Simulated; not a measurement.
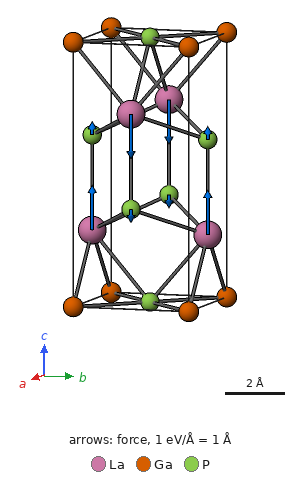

Starting geometry of solid La2GaP3 (built on the Hf2CuSb3-115 type type) with the computed forces as blue arrows. Style: ball-and-stick. Shown: the cell of the calculation, slightly off an axis.

All numbers below come from DFT, PBEsol, plane waves, PAW.

The input:
```yaml
crystal:
  lattice:
    - [4.16310297, 0.0, 0.0]
    - [0.0, 4.16310297, 0.0]
    - [0.0, 0.0, 9.13248235]
  atoms:
    - { symbol: La, position: [0.0, 0.5, 0.737232] }
    - { symbol: La, position: [0.5, 0.0, 0.262768] }
    - { symbol: Ga, position: [0.0, 0.0, 0.0] }
    - { symbol: P, position: [0.5, 0.5, 0.0] }
    - { symbol: P, position: [0.0, 0.5, 0.3774] }
    - { symbol: P, position: [0.5, 0.0, 0.6226] }
kpoints:
  mp_grid: { grid: [6, 6, 2] }
hamiltonian:
  xc: pbesol
scf:
  occupations: { method: fermi_dirac, width: 0.03 }
relax:
  f_tol: 0.01
  cell: {}
  max_steps: 120
```

Launched with:
```bash
dft run input.yaml --threads 2 --pin off --max-ram 18432MiB --backend cpu --events-out ev --progress --plain --runs-dir out
```

### Is this structure relaxed? If not, where do the atoms go?

It isn't relaxed: the largest force vector, on La atoms, is 1.57 eV/Å. The final displacements follow the starting forces only in part (cosine between the two patterns 0.79). The largest moves relative to the cell, 0.51 Å, are those of P5 and P6. P5 goes along −c. Largest moves by element: P 0.51 Å, La 0.36 Å. Ga stays in place. Cell: a = b 4.163 → 4.135 Å (−0.7 %), c 9.132 → 7.691 Å (−15.8 %). Volume −16.9 %. Near-neighbour distances that change, for instance: La1–P5 3.286 → 2.919 Å, La1–P6 3.124 → 2.924 Å, La1–P4 3.177 → 3.155 Å, La1–Ga3 3.177 → 3.155 Å. Among the angles between lasting bonds that change: La1–P6–La1 140.8° → 179.8°, La1–P6–La2 109.6° → 90.1°, La1–P6–La1 83.6° → 90.0°. The space group stays P-4m2 (No. 115). After 7 accepted moves (9 points after the start) the energy has fallen by 317 meV per atom. The largest force component goes from 1.6 to 0.0037 eV/Å. The pressure goes from −8.07 to −0.03 GPa. The line search rejected the trial step at point 6 of the run, counted from 0. At 1 point the geometry stayed and the basis and grid were re-selected for the new cell (energy shift of 0.3 meV per atom at most each time).

Cost: the PBEsol relaxation behind this (6 atoms in its input) took 36 s of wall time on 2 threads of AMD EPYC 7R13 (Zen 3), with a peak memory of 0.58 GiB. The host was shared, so the time is rough. The program was a development build.
